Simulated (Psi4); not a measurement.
# Energy and gradient calculation of GeH$_{3}$O

- system: GeH$_{3}$O, multiplicity 2, SMILES [OH][GeH2]
- method: PBE0/def2-SVPD, UKS (Psi4 1.11)

The run did not end well. The geometry comes from this level: PBE0-D4/def2-TZVP.

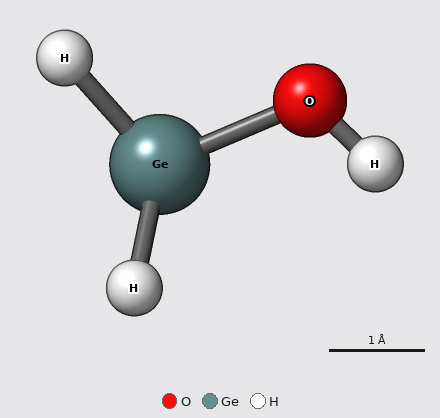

Figure 1. The input geometry (ball-and-stick view, seen at a tilt). Sticks mark near contacts. Bond lengths as drawn: Ge–H 1.55 to 1.56 Å, Ge–O 1.79 Å and H–O 0.96 Å.

### What the run reported

```csv
quantity,value
outcome,not converged
hardware,"1 thread of Intel Xeon @ 2.50GHz (Skylake/Cascade Lake), 64 GiB of memory available, shared host"
wall time,43 s
peak memory,0.48 GiB
```

The run did not converge: “psi4.driver.p4util.exceptions.SCFConvergenceError: Could not converge SCF iterations in 80 iterations.” Its last values are not results.

### Input (geh3o.py)
```python
import psi4

psi4.set_memory(1600000000)
psi4.set_num_threads(1)
psi4.core.set_output_file('run.log', False)

m = psi4.geometry("""
0 2
O      0.355500    -1.075800     0.460700
Ge    -0.520100     0.416100     0.017700
H      1.097400    -0.907600     1.046500
H     -1.396800    -0.014400    -1.180300
H      0.513900     1.508000    -0.385900
units angstrom
symmetry c1
""")

psi4.set_options({
    'basis': 'def2-SVPD',
    'reference': 'uks',
    'scf_type': 'df',
    'diis': False,
    'scf_initial_accelerator': 'none',
    'maxiter': 80,
})

E, wfn = psi4.gradient('pbe0', return_wfn=True)
print('gradient / Eh bohr^-1')
print(E.np.round(6))
print(f'energy = {wfn.energy():.10f} Eh')
for k, v in sorted(psi4.core.scalar_variables().items()):
    print(f'{k:45s} {v:18.10f}')
```

Command:
```bash
python geh3o.py
```

### Log
```
gradient() will perform analytic gradient computation.

   => Loading Basis Set <=

    Name: DEF2-SVPD
    Role: ORBITAL
    Keyword: BASIS

         ---------------------------------------------------------
                                   SCF
                              UKS Reference
                        1 Threads,   1525 MiB Core
         ---------------------------------------------------------

  ==> Geometry <==

    Molecular point group: c1
    Full point group: C1

    Geometry (in Angstrom), charge = 0, multiplicity = 2:

       Center              X                  Y                   Z               Mass
    ------------   -----------------  -----------------  -----------------  -----------------
         O            0.705663389181    -1.227961870034     0.372970999708    15.994914619570
         GE          -0.169936610819     0.263938129966    -0.070029000292    73.921177761000
         H            1.447563389181    -1.059761870034     0.958770999708     1.007825032230
         H           -1.046636610819    -0.166561870034    -1.268029000292     1.007825032230
         H            0.864063389181     1.355838129966    -0.473629000292     1.007825032230

  Running in c1 symmetry.

  Rotational constants: A =      3.29189  B =      0.35340  C =      0.33318 [cm^-1]
  Rotational constants: A =  98688.34796  B =  10594.76541  C =   9988.43755 [MHz]
  Nuclear repulsion =  113.083763680620223

  Charge       = 0
  Multiplicity = 2
  Electrons    = 43
  Nalpha       = 22
  Nbeta        = 21

  ==> Algorithm <==

  SCF Algorithm Type is DF.
  DIIS disabled.
  MOM disabled.
  Fractional occupation disabled.
  Guess Type is SAD.
  Energy threshold   = 1.00e-08
  Density threshold  = 1.00e-08
  Integral threshold = 1.00e-12

  ==> Primary Basis <==

  Basis Set: DEF2-SVPD
    Blend: DEF2-SVPD
    Number of shells: 35
    Number of basis functions: 85
    Number of Cartesian functions: 91
    Spherical Harmonics?: true
    Max angular momentum: 2

  ==> DFT Potential <==

   => LibXC <=

    Version 7.1.2

   => Composite Functional: PBE0 <=

    PBE0 Hyb-GGA Exchange-Correlation Functional

    Deriv               =              1
    GGA                 =           TRUE
    Meta                =          FALSE

    Exchange Hybrid     =           TRUE
    MP2 Hybrid          =          FALSE

   => Exchange Functionals <=

    0.7500   Perdew, Burke & Ernzerhof

   => Exact (HF) Exchange <=

    0.2500               HF

   => Correlation Functionals <=

    1.0000   Perdew, Burke & Ernzerhof

   => LibXC Density Thresholds  <==

    XC_HYB_GGA_XC_PBEH:  1.00E-15

   => Molecular Quadrature <=

    Radial Scheme          =       TREUTLER
    Pruning Scheme         =           NONE
    Nuclear Scheme         =       TREUTLER

    Blocking Scheme        =         OCTREE
    BS radius alpha        =              1
    Pruning alpha          =              1
    Radial Points          =             75
    Spherical Points       =            302
    Total Points           =         109841
    Total Blocks           =            867
    Max Points             =            256
    Max Functions          =             84
    Weights Tolerance      =       1.00E-15

   => Loading Basis Set <=

    Name: (DEF2-SVPD AUX)
    Role: JKFIT
    Keyword: DF_BASIS_SCF

  ==> Integral Setup <==

  DFHelper Memory: AOs need 0.024 GiB; user supplied 0.879 GiB.
  SCF_SUBTYPE=INCORE selected. In-core MEM_DF algorithm will be used.
  Using in-core AOs.

  ==> MemDFJK: Density-Fitted J/K Matrices <==

    J tasked:                   Yes
    K tasked:                   Yes
    wK tasked:                   No
    Memory [MiB]:               900
    Algorithm:                 Core
    Schwarz Cutoff:           1E-12
    Mask sparsity (%):       0.1384
    Fitting Condition:        1E-10

   => Auxiliary Basis Set <=

  Basis Set: (DEF2-SVPD AUX)
    Blend: DEF2-UNIVERSAL-JKFIT
    Number of shells: 103
    Number of basis functions: 397
    Number of Cartesian functions: 524
    Spherical Harmonics?: true
    Max angular momentum: 5

  Cached 100.0% of DFT collocation blocks in 0.238 [GiB].

  Minimum eigenvalue in the overlap matrix is 1.0439207352E-03.
  Reciprocal condition number of the overlap matrix is 1.6429256397E-04.
    Using symmetric orthogonalization.

  ==> Pre-Iterations <==

  SCF Guess: Superposition of Atomic Densities via on-the-fly atomic UHF (no occupation information).

   -------------------------
    Irrep   Nso     Nmo
   -------------------------
     A         85      85
   -------------------------
    Total      85      85
   -------------------------

  ==> Iterations <==

                           Total Energy        Delta E     RMS |[F,P]|

   @DF-UKS iter SAD: -2149.79473033778231   -2.14979e+03   0.00000e+00
   @DF-UKS iter   1: -2151.99157563661947   -2.19685e+00   2.83162e-02
   @DF-UKS iter   2: -2150.17000094577588    1.82157e+00   5.13849e-02
   @DF-UKS iter   3: -2150.84266702729565   -6.72666e-01   3.67107e-02
   @DF-UKS iter   4: -2133.41443644185301    1.74282e+01   1.20103e-01
   @DF-UKS iter   5: -2143.29485199532292   -9.88042e+00   6.01340e-02
   @DF-UKS iter   6: -2062.60932979382505    8.06855e+01   1.23588e-01
   @DF-UKS iter   7: -2133.12509072754665   -7.05158e+01   7.10412e-02
   @DF-UKS iter   8: -2052.60722724176276    8.05179e+01   1.36676e-01
   @DF-UKS iter   9: -2132.53550570817015   -7.99283e+01   7.11517e-02
[... 61 lines of further cycles ...]
   @DF-UKS iter  71: -2132.50713772070867   -8.04775e+01   7.11502e-02
   @DF-UKS iter  72: -2052.02967344958688    8.04775e+01   1.36575e-01
   @DF-UKS iter  73: -2132.50713772070731   -8.04775e+01   7.11502e-02
   @DF-UKS iter  74: -2052.02967344958097    8.04775e+01   1.36575e-01
   @DF-UKS iter  75: -2132.50713772070731   -8.04775e+01   7.11502e-02
   @DF-UKS iter  76: -2052.02967344958188    8.04775e+01   1.36575e-01
   @DF-UKS iter  77: -2132.50713772070867   -8.04775e+01   7.11502e-02
   @DF-UKS iter  78: -2052.02967344958688    8.04775e+01   1.36575e-01
   @DF-UKS iter  79: -2132.50713772070731   -8.04775e+01   7.11502e-02
   @DF-UKS iter  80: -2052.02967344958097    8.04775e+01   1.36575e-01

PsiException: Could not converge SCF iterations in 80 iterations.

  Failed to converge.
```
